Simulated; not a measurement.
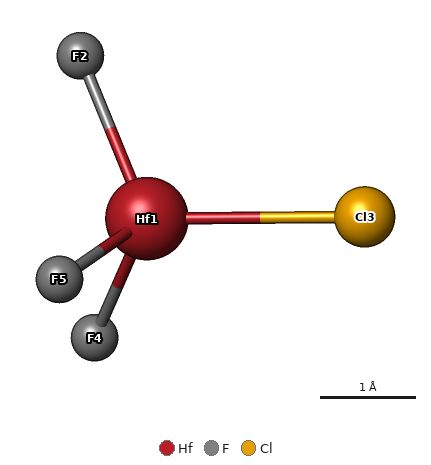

**Figure 1.** The structure as given in the input (ball-and-stick view, seen at a tilt; atoms are numbered from 1 in the order of the input). Sticks mark near contacts. Bond lengths as drawn: Cl–Hf 2.34 Å and F–Hf 1.90 to 1.91 Å.

# HfClF$_{3}$: molecular dynamics (part 1 of 3)

The run: molecular dynamics of HfClF$_{3}$. Method and program: RKS B3LYP/def2-SVP.

It belongs to a series of runs on one base structure; here: dynamics from the last frame of an earlier run. Figures and captions count atoms from 1; the log counts them from 0 in places.

The input
```yaml
crystal:
  periodic: [false, false, false]
  atoms:
    - { symbol: Hf, position_ang: [-0.20531, 0.383105, -0.241921] }
    - { symbol: F, position_ang: [-0.550772, 0.099453, 1.609252] }
    - { symbol: Cl, position_ang: [2.075965, 0.392714, -0.783686] }
    - { symbol: F, position_ang: [-1.204381, 1.902966, -0.829006] }
    - { symbol: F, position_ang: [-1.027825, -1.028161, -1.224232] }
basis:
  gaussian: { orbitals: def2-SVP }
hamiltonian:
  xc: b3lyp
md:
  timestep: 1.0
  n_steps: 250
  ensemble: nvt_langevin
  temperature: 700.0
  initial_velocities: maxwell_boltzmann
  seed: 588302
  friction: 0.02
```

Hardware: 2 threads of Intel Xeon (Granite Rapids), 32 GiB of memory available, shared host.

Command:
```bash
dft run input.yaml --threads 2 --pin off --max-ram 3072MiB --backend cpu --events-out ev --progress --plain --runs-dir out
```

What the program printed
```
Engine: dft, x86_64-unknown-linux-gnu
Functional definition: B3LYP
  parameter a0 = 0.2
  parameter ax = 0.72
  parameter ac = 0.81
  exchange = (1 - a0 - ax)*slater_x + ax*b88_x + a0*exact_x
  correlation = (1 - ac)*vwn_rpa_c + ac*lyp_c
927 factors; integrals over basis functions are off by at most 3.4e-4 eV
mean field evaluation 1: about -21973.1336 eV, gradient 6.2e1 eV
mean field evaluation 2: about -21935.2545 eV, gradient 1.7e2 eV
mean field evaluation 4: about -21979.5985 eV, gradient 3.8e0 eV
mean field evaluation 8: about -21979.6579 eV, gradient 2.8e-1 eV
mean field evaluation 16: about -21979.6581 eV, gradient 1.4e-5 eV
mean field -21979.65811729 eV, -807.7375374631 hartree, gradient 1.4e-5 eV, S^2 0.000000; 0 other end points of the search recorded, 0 dependent functions left out
the calculation of the forces begins
reference -21979.65841340 eV, -807.7375483449 hartree; 28, 28 occupied and 64, 64 virtual orbitals, 927 factors
md step     0: t =     0.00 fs  T =   560.0 K  F+E_penalty+E_count = -21979.65811729 eV  E_kin = 0.361928 eV  (28 SCF iters)
these checks for a lower state are left out or cut short: starts, cluster_reference, orbital_swaps, neighbouring_geometries, increment
927 factors; integrals over basis functions are off by at most 3.4e-4 eV
mean field -21979.65804934 eV, -807.7375349659 hartree, gradient 8.4e-6 eV, S^2 0.000000; 0 other end points of the search recorded, 0 dependent functions left out
the calculation of the forces begins
reference -21979.65834514 eV, -807.7375458364 hartree; 28, 28 occupied and 64, 64 virtual orbitals, 927 factors
md step     1: t =     1.00 fs  T =   508.0 K  F+E_penalty+E_count = -21979.65804934 eV  E_kin = 0.328337 eV  (32 SCF iters)
[... from here on the SCF iterations and repeated set-up lines of each step are left out, up to the last step ...]
md step     2: t =     2.00 fs  T =   521.0 K  F+E_penalty+E_count = -21979.65483944 eV  E_kin = 0.336745 eV  (32 SCF iters)
md step     3: t =     3.00 fs  T =   427.4 K  F+E_penalty+E_count = -21979.64886548 eV  E_kin = 0.276228 eV  (32 SCF iters)
md step     4: t =     4.00 fs  T =   447.0 K  F+E_penalty+E_count = -21979.64031020 eV  E_kin = 0.288865 eV  (32 SCF iters)
md step     5: t =     5.00 fs  T =   480.6 K  F+E_penalty+E_count = -21979.63028538 eV  E_kin = 0.310615 eV  (31 SCF iters)
md step     6: t =     6.00 fs  T =   555.9 K  F+E_penalty+E_count = -21979.62016931 eV  E_kin = 0.359294 eV  (31 SCF iters)
md step     7: t =     7.00 fs  T =   517.0 K  F+E_penalty+E_count = -21979.60827442 eV  E_kin = 0.334134 eV  (31 SCF iters)
md step     8: t =     8.00 fs  T =   568.8 K  F+E_penalty+E_count = -21979.59583428 eV  E_kin = 0.367611 eV  (31 SCF iters)
md step     9: t =     9.00 fs  T =   439.8 K  F+E_penalty+E_count = -21979.58577630 eV  E_kin = 0.284213 eV  (31 SCF iters)
md step    10: t =    10.00 fs  T =   445.1 K  F+E_penalty+E_count = -21979.57994940 eV  E_kin = 0.287663 eV  (32 SCF iters)
md step    11: t =    11.00 fs  T =   540.1 K  F+E_penalty+E_count = -21979.57811057 eV  E_kin = 0.349041 eV  (32 SCF iters)
md step    12: t =    12.00 fs  T =   587.0 K  F+E_penalty+E_count = -21979.57951334 eV  E_kin = 0.379385 eV  (32 SCF iters)
md step    13: t =    13.00 fs  T =   559.6 K  F+E_penalty+E_count = -21979.58384229 eV  E_kin = 0.361655 eV  (32 SCF iters)
md step    14: t =    14.00 fs  T =   551.9 K  F+E_penalty+E_count = -21979.58548825 eV  E_kin = 0.356690 eV  (32 SCF iters)
md step    15: t =    15.00 fs  T =   670.1 K  F+E_penalty+E_count = -21979.58465248 eV  E_kin = 0.433064 eV  (32 SCF iters)
md step    16: t =    16.00 fs  T =   703.3 K  F+E_penalty+E_count = -21979.58541089 eV  E_kin = 0.454511 eV  (32 SCF iters)
md step    17: t =    17.00 fs  T =   666.9 K  F+E_penalty+E_count = -21979.58585118 eV  E_kin = 0.431017 eV  (29 SCF iters)
md step    18: t =    18.00 fs  T =   618.3 K  F+E_penalty+E_count = -21979.58636893 eV  E_kin = 0.399623 eV  (31 SCF iters)
md step    19: t =    19.00 fs  T =   566.9 K  F+E_penalty+E_count = -21979.58906197 eV  E_kin = 0.366383 eV  (30 SCF iters)
md step    20: t =    20.00 fs  T =   588.7 K  F+E_penalty+E_count = -21979.59377210 eV  E_kin = 0.380494 eV  (31 SCF iters)
md step    21: t =    21.00 fs  T =   531.0 K  F+E_penalty+E_count = -21979.59925350 eV  E_kin = 0.343203 eV  (32 SCF iters)
md step    22: t =    22.00 fs  T =   611.6 K  F+E_penalty+E_count = -21979.60351113 eV  E_kin = 0.395252 eV  (32 SCF iters)
md step    23: t =    23.00 fs  T =   506.4 K  F+E_penalty+E_count = -21979.60454580 eV  E_kin = 0.327318 eV  (32 SCF iters)
md step    24: t =    24.00 fs  T =   498.7 K  F+E_penalty+E_count = -21979.60291732 eV  E_kin = 0.322306 eV  (32 SCF iters)
md step    25: t =    25.00 fs  T =   437.2 K  F+E_penalty+E_count = -21979.59954215 eV  E_kin = 0.282530 eV  (32 SCF iters)
md step    26: t =    26.00 fs  T =   428.0 K  F+E_penalty+E_count = -21979.59433998 eV  E_kin = 0.276618 eV  (32 SCF iters)
md step    27: t =    27.00 fs  T =   435.9 K  F+E_penalty+E_count = -21979.58991939 eV  E_kin = 0.281743 eV  (32 SCF iters)
md step    28: t =    28.00 fs  T =   438.2 K  F+E_penalty+E_count = -21979.58621222 eV  E_kin = 0.283178 eV  (32 SCF iters)
md step    29: t =    29.00 fs  T =   344.9 K  F+E_penalty+E_count = -21979.58181478 eV  E_kin = 0.222897 eV  (32 SCF iters)
md step    30: t =    30.00 fs  T =   282.2 K  F+E_penalty+E_count = -21979.57728588 eV  E_kin = 0.182415 eV  (32 SCF iters)
md step    31: t =    31.00 fs  T =   205.9 K  F+E_penalty+E_count = -21979.57319976 eV  E_kin = 0.133058 eV  (32 SCF iters)
md step    32: t =    32.00 fs  T =   232.2 K  F+E_penalty+E_count = -21979.56971353 eV  E_kin = 0.150040 eV  (32 SCF iters)
md step    33: t =    33.00 fs  T =   201.2 K  F+E_penalty+E_count = -21979.56782146 eV  E_kin = 0.130048 eV  (32 SCF iters)
md step    34: t =    34.00 fs  T =   230.0 K  F+E_penalty+E_count = -21979.56849047 eV  E_kin = 0.148649 eV  (32 SCF iters)
md step    35: t =    35.00 fs  T =   229.8 K  F+E_penalty+E_count = -21979.56955097 eV  E_kin = 0.148520 eV  (32 SCF iters)
md step    36: t =    36.00 fs  T =   186.6 K  F+E_penalty+E_count = -21979.57013995 eV  E_kin = 0.120620 eV  (29 SCF iters)
md step    37: t =    37.00 fs  T =   212.8 K  F+E_penalty+E_count = -21979.56948326 eV  E_kin = 0.137538 eV  (32 SCF iters)
md step    38: t =    38.00 fs  T =   262.4 K  F+E_penalty+E_count = -21979.56598992 eV  E_kin = 0.169604 eV  (32 SCF iters)
md step    39: t =    39.00 fs  T =   305.8 K  F+E_penalty+E_count = -21979.56096256 eV  E_kin = 0.197628 eV  (32 SCF iters)
md step    40: t =    40.00 fs  T =   282.1 K  F+E_penalty+E_count = -21979.55622135 eV  E_kin = 0.182338 eV  (32 SCF iters)
md step    41: t =    41.00 fs  T =   366.5 K  F+E_penalty+E_count = -21979.55250091 eV  E_kin = 0.236861 eV  (32 SCF iters)
md step    42: t =    42.00 fs  T =   337.6 K  F+E_penalty+E_count = -21979.54938523 eV  E_kin = 0.218199 eV  (32 SCF iters)
md step    43: t =    43.00 fs  T =   372.6 K  F+E_penalty+E_count = -21979.54648133 eV  E_kin = 0.240812 eV  (32 SCF iters)
md step    44: t =    44.00 fs  T =   464.8 K  F+E_penalty+E_count = -21979.54392050 eV  E_kin = 0.300400 eV  (32 SCF iters)
md step    45: t =    45.00 fs  T =   478.7 K  F+E_penalty+E_count = -21979.54290087 eV  E_kin = 0.309353 eV  (32 SCF iters)
md step    46: t =    46.00 fs  T =   452.2 K  F+E_penalty+E_count = -21979.54117759 eV  E_kin = 0.292234 eV  (32 SCF iters)
md step    47: t =    47.00 fs  T =   582.6 K  F+E_penalty+E_count = -21979.53791172 eV  E_kin = 0.376542 eV  (32 SCF iters)
md step    48: t =    48.00 fs  T =   504.6 K  F+E_penalty+E_count = -21979.53313530 eV  E_kin = 0.326113 eV  (32 SCF iters)
md step    49: t =    49.00 fs  T =   480.8 K  F+E_penalty+E_count = -21979.52737572 eV  E_kin = 0.310730 eV  (32 SCF iters)
md step    50: t =    50.00 fs  T =   431.5 K  F+E_penalty+E_count = -21979.52338216 eV  E_kin = 0.278900 eV  (31 SCF iters)
md step    51: t =    51.00 fs  T =   408.0 K  F+E_penalty+E_count = -21979.52108307 eV  E_kin = 0.263685 eV  (32 SCF iters)
md step    52: t =    52.00 fs  T =   353.2 K  F+E_penalty+E_count = -21979.51964603 eV  E_kin = 0.228258 eV  (32 SCF iters)
md step    53: t =    53.00 fs  T =   429.1 K  F+E_penalty+E_count = -21979.51869947 eV  E_kin = 0.277311 eV  (32 SCF iters)
md step    54: t =    54.00 fs  T =   530.6 K  F+E_penalty+E_count = -21979.51698882 eV  E_kin = 0.342921 eV  (32 SCF iters)
md step    55: t =    55.00 fs  T =   536.1 K  F+E_penalty+E_count = -21979.51320583 eV  E_kin = 0.346508 eV  (29 SCF iters)
md step    56: t =    56.00 fs  T =   590.7 K  F+E_penalty+E_count = -21979.50895023 eV  E_kin = 0.381769 eV  (32 SCF iters)
md step    57: t =    57.00 fs  T =   575.5 K  F+E_penalty+E_count = -21979.50512171 eV  E_kin = 0.371957 eV  (32 SCF iters)
md step    58: t =    58.00 fs  T =   513.5 K  F+E_penalty+E_count = -21979.50147298 eV  E_kin = 0.331861 eV  (32 SCF iters)
md step    59: t =    59.00 fs  T =   539.2 K  F+E_penalty+E_count = -21979.49802482 eV  E_kin = 0.348508 eV  (32 SCF iters)
md step    60: t =    60.00 fs  T =   538.2 K  F+E_penalty+E_count = -21979.49252245 eV  E_kin = 0.347838 eV  (32 SCF iters)
md step    61: t =    61.00 fs  T =   510.1 K  F+E_penalty+E_count = -21979.48433053 eV  E_kin = 0.329677 eV  (32 SCF iters)
md step    62: t =    62.00 fs  T =   354.4 K  F+E_penalty+E_count = -21979.47524294 eV  E_kin = 0.229025 eV  (32 SCF iters)
md step    63: t =    63.00 fs  T =   270.0 K  F+E_penalty+E_count = -21979.46552390 eV  E_kin = 0.174483 eV  (32 SCF iters)
md step    64: t =    64.00 fs  T =   194.8 K  F+E_penalty+E_count = -21979.45554083 eV  E_kin = 0.125929 eV  (32 SCF iters)
md step    65: t =    65.00 fs  T =   225.8 K  F+E_penalty+E_count = -21979.44345806 eV  E_kin = 0.145963 eV  (32 SCF iters)
md step    66: t =    66.00 fs  T =   249.6 K  F+E_penalty+E_count = -21979.42876993 eV  E_kin = 0.161311 eV  (32 SCF iters)
md step    67: t =    67.00 fs  T =   274.1 K  F+E_penalty+E_count = -21979.41290989 eV  E_kin = 0.177124 eV  (32 SCF iters)
md step    68: t =    68.00 fs  T =   200.5 K  F+E_penalty+E_count = -21979.39617548 eV  E_kin = 0.129585 eV  (32 SCF iters)
md step    69: t =    69.00 fs  T =   246.3 K  F+E_penalty+E_count = -21979.37834771 eV  E_kin = 0.159202 eV  (32 SCF iters)
md step    70: t =    70.00 fs  T =   167.7 K  F+E_penalty+E_count = -21979.36121527 eV  E_kin = 0.108401 eV  (32 SCF iters)
md step    71: t =    71.00 fs  T =   200.6 K  F+E_penalty+E_count = -21979.34694625 eV  E_kin = 0.129637 eV  (32 SCF iters)
md step    72: t =    72.00 fs  T =   249.5 K  F+E_penalty+E_count = -21979.33328246 eV  E_kin = 0.161223 eV  (32 SCF iters)
md step    73: t =    73.00 fs  T =   301.3 K  F+E_penalty+E_count = -21979.32023213 eV  E_kin = 0.194742 eV  (32 SCF iters)
md step    74: t =    74.00 fs  T =   320.1 K  F+E_penalty+E_count = -21979.30796297 eV  E_kin = 0.206879 eV  (29 SCF iters)
md step    75: t =    75.00 fs  T =   400.2 K  F+E_penalty+E_count = -21979.29554872 eV  E_kin = 0.258647 eV  (32 SCF iters)
md step    76: t =    76.00 fs  T =   346.3 K  F+E_penalty+E_count = -21979.28189656 eV  E_kin = 0.223833 eV  (32 SCF iters)
md step    77: t =    77.00 fs  T =   317.8 K  F+E_penalty+E_count = -21979.26447156 eV  E_kin = 0.205425 eV  (32 SCF iters)
md step    78: t =    78.00 fs  T =   240.5 K  F+E_penalty+E_count = -21979.24785325 eV  E_kin = 0.155461 eV  (32 SCF iters)
md step    79: t =    79.00 fs  T =   262.1 K  F+E_penalty+E_count = -21979.23527743 eV  E_kin = 0.169376 eV  (32 SCF iters)
md step    80: t =    80.00 fs  T =   208.2 K  F+E_penalty+E_count = -21979.22441587 eV  E_kin = 0.134539 eV  (32 SCF iters)
md step    81: t =    81.00 fs  T =   154.3 K  F+E_penalty+E_count = -21979.21796106 eV  E_kin = 0.099726 eV  (32 SCF iters)
md step    82: t =    82.00 fs  T =   177.3 K  F+E_penalty+E_count = -21979.21557556 eV  E_kin = 0.114620 eV  (32 SCF iters)
md step    83: t =    83.00 fs  T =   193.2 K  F+E_penalty+E_count = -21979.21788360 eV  E_kin = 0.124887 eV  (32 SCF iters)
md step    84: t =    84.00 fs  T =   230.1 K  F+E_penalty+E_count = -21979.22611346 eV  E_kin = 0.148689 eV  (32 SCF iters)
md step    85: t =    85.00 fs  T =   344.5 K  F+E_penalty+E_count = -21979.23750158 eV  E_kin = 0.222640 eV  (32 SCF iters)
md step    86: t =    86.00 fs  T =   425.3 K  F+E_penalty+E_count = -21979.25192926 eV  E_kin = 0.274897 eV  (32 SCF iters)
md step    87: t =    87.00 fs  T =   468.6 K  F+E_penalty+E_count = -21979.26786166 eV  E_kin = 0.302835 eV  (32 SCF iters)
md step    88: t =    88.00 fs  T =   506.0 K  F+E_penalty+E_count = -21979.28292653 eV  E_kin = 0.327037 eV  (32 SCF iters)
md step    89: t =    89.00 fs  T =   424.9 K  F+E_penalty+E_count = -21979.29713467 eV  E_kin = 0.274595 eV  (32 SCF iters)
md step    90: t =    90.00 fs  T =   515.1 K  F+E_penalty+E_count = -21979.31315284 eV  E_kin = 0.332926 eV  (32 SCF iters)
md step    91: t =    91.00 fs  T =   621.4 K  F+E_penalty+E_count = -21979.33331671 eV  E_kin = 0.401583 eV  (33 SCF iters)
md step    92: t =    92.00 fs  T =   701.4 K  F+E_penalty+E_count = -21979.35389264 eV  E_kin = 0.453315 eV  (33 SCF iters)
md step    93: t =    93.00 fs  T =   701.3 K  F+E_penalty+E_count = -21979.37024721 eV  E_kin = 0.453237 eV  (29 SCF iters)
md step    94: t =    94.00 fs  T =   603.1 K  F+E_penalty+E_count = -21979.38263204 eV  E_kin = 0.389766 eV  (33 SCF iters)
md step    95: t =    95.00 fs  T =   694.8 K  F+E_penalty+E_count = -21979.39106318 eV  E_kin = 0.449074 eV  (33 SCF iters)
md step    96: t =    96.00 fs  T =   653.2 K  F+E_penalty+E_count = -21979.39470084 eV  E_kin = 0.422140 eV  (33 SCF iters)
md step    97: t =    97.00 fs  T =   699.2 K  F+E_penalty+E_count = -21979.39529637 eV  E_kin = 0.451862 eV  (32 SCF iters)
md step    98: t =    98.00 fs  T =   671.5 K  F+E_penalty+E_count = -21979.39500802 eV  E_kin = 0.434019 eV  (32 SCF iters)
md step    99: t =    99.00 fs  T =   564.8 K  F+E_penalty+E_count = -21979.39480529 eV  E_kin = 0.365055 eV  (32 SCF iters)
md step   100: t =   100.00 fs  T =   522.5 K  F+E_penalty+E_count = -21979.39484539 eV  E_kin = 0.337700 eV  (32 SCF iters)
md step   101: t =   101.00 fs  T =   427.9 K  F+E_penalty+E_count = -21979.39671180 eV  E_kin = 0.276554 eV  (32 SCF iters)
md step   102: t =   102.00 fs  T =   416.2 K  F+E_penalty+E_count = -21979.40055635 eV  E_kin = 0.268978 eV  (32 SCF iters)
md step   103: t =   103.00 fs  T =   379.5 K  F+E_penalty+E_count = -21979.40586240 eV  E_kin = 0.245283 eV  (32 SCF iters)
md step   104: t =   104.00 fs  T =   403.8 K  F+E_penalty+E_count = -21979.41041625 eV  E_kin = 0.260974 eV  (32 SCF iters)
md step   105: t =   105.00 fs  T =   369.4 K  F+E_penalty+E_count = -21979.41412007 eV  E_kin = 0.238744 eV  (32 SCF iters)
md step   106: t =   106.00 fs  T =   305.8 K  F+E_penalty+E_count = -21979.41829045 eV  E_kin = 0.197650 eV  (32 SCF iters)
md step   107: t =   107.00 fs  T =   369.0 K  F+E_penalty+E_count = -21979.42262455 eV  E_kin = 0.238499 eV  (32 SCF iters)
md step   108: t =   108.00 fs  T =   370.9 K  F+E_penalty+E_count = -21979.42599565 eV  E_kin = 0.239695 eV  (32 SCF iters)
md step   109: t =   109.00 fs  T =   350.9 K  F+E_penalty+E_count = -21979.42701480 eV  E_kin = 0.226756 eV  (32 SCF iters)
md step   110: t =   110.00 fs  T =   391.4 K  F+E_penalty+E_count = -21979.42575289 eV  E_kin = 0.252983 eV  (32 SCF iters)
md step   111: t =   111.00 fs  T =   413.8 K  F+E_penalty+E_count = -21979.42253914 eV  E_kin = 0.267439 eV  (32 SCF iters)
md step   112: t =   112.00 fs  T =   391.4 K  F+E_penalty+E_count = -21979.41804319 eV  E_kin = 0.252990 eV  (29 SCF iters)
md step   113: t =   113.00 fs  T =   441.8 K  F+E_penalty+E_count = -21979.41292930 eV  E_kin = 0.285511 eV  (32 SCF iters)
md step   114: t =   114.00 fs  T =   461.3 K  F+E_penalty+E_count = -21979.40808189 eV  E_kin = 0.298146 eV  (32 SCF iters)
md step   115: t =   115.00 fs  T =   432.3 K  F+E_penalty+E_count = -21979.40291588 eV  E_kin = 0.279420 eV  (32 SCF iters)
md step   116: t =   116.00 fs  T =   530.0 K  F+E_penalty+E_count = -21979.39775357 eV  E_kin = 0.342515 eV  (32 SCF iters)
md step   117: t =   117.00 fs  T =   588.3 K  F+E_penalty+E_count = -21979.39425017 eV  E_kin = 0.380213 eV  (32 SCF iters)
md step   118: t =   118.00 fs  T =   615.2 K  F+E_penalty+E_count = -21979.39160914 eV  E_kin = 0.397599 eV  (31 SCF iters)
md step   119: t =   119.00 fs  T =   583.0 K  F+E_penalty+E_count = -21979.38863503 eV  E_kin = 0.376796 eV  (32 SCF iters)
md step   120: t =   120.00 fs  T =   536.9 K  F+E_penalty+E_count = -21979.38596085 eV  E_kin = 0.346976 eV  (32 SCF iters)
md step   121: t =   121.00 fs  T =   466.1 K  F+E_penalty+E_count = -21979.38410407 eV  E_kin = 0.301214 eV  (32 SCF iters)
md step   122: t =   122.00 fs  T =   527.7 K  F+E_penalty+E_count = -21979.38319977 eV  E_kin = 0.341082 eV  (32 SCF iters)
md step   123: t =   123.00 fs  T =   551.8 K  F+E_penalty+E_count = -21979.38102089 eV  E_kin = 0.356601 eV  (32 SCF iters)
md step   124: t =   124.00 fs  T =   451.7 K  F+E_penalty+E_count = -21979.37623440 eV  E_kin = 0.291955 eV  (32 SCF iters)
md step   125: t =   125.00 fs  T =   459.5 K  F+E_penalty+E_count = -21979.37054708 eV  E_kin = 0.297002 eV  (33 SCF iters)
md step   126: t =   126.00 fs  T =   440.0 K  F+E_penalty+E_count = -21979.36520329 eV  E_kin = 0.284370 eV  (32 SCF iters)
md step   127: t =   127.00 fs  T =   444.3 K  F+E_penalty+E_count = -21979.36113573 eV  E_kin = 0.287136 eV  (32 SCF iters)
md step   128: t =   128.00 fs  T =   394.8 K  F+E_penalty+E_count = -21979.35862911 eV  E_kin = 0.255133 eV  (32 SCF iters)
md step   129: t =   129.00 fs  T =   328.6 K  F+E_penalty+E_count = -21979.35683963 eV  E_kin = 0.212406 eV  (32 SCF iters)
md step   130: t =   130.00 fs  T =   330.2 K  F+E_penalty+E_count = -21979.35775639 eV  E_kin = 0.213439 eV  (32 SCF iters)
md step   131: t =   131.00 fs  T =   332.1 K  F+E_penalty+E_count = -21979.36480494 eV  E_kin = 0.214659 eV  (29 SCF iters)
md step   132: t =   132.00 fs  T =   428.7 K  F+E_penalty+E_count = -21979.37612936 eV  E_kin = 0.277064 eV  (32 SCF iters)
```

Time and hardware: the B3LYP/def2-SVP dynamics run behind this (5 atoms in its input) took 7.6 min (wall time) on 2 threads of Intel Xeon 6975P-C (Granite Rapids). The machine was shared, so the time is rough. The program was a development build.
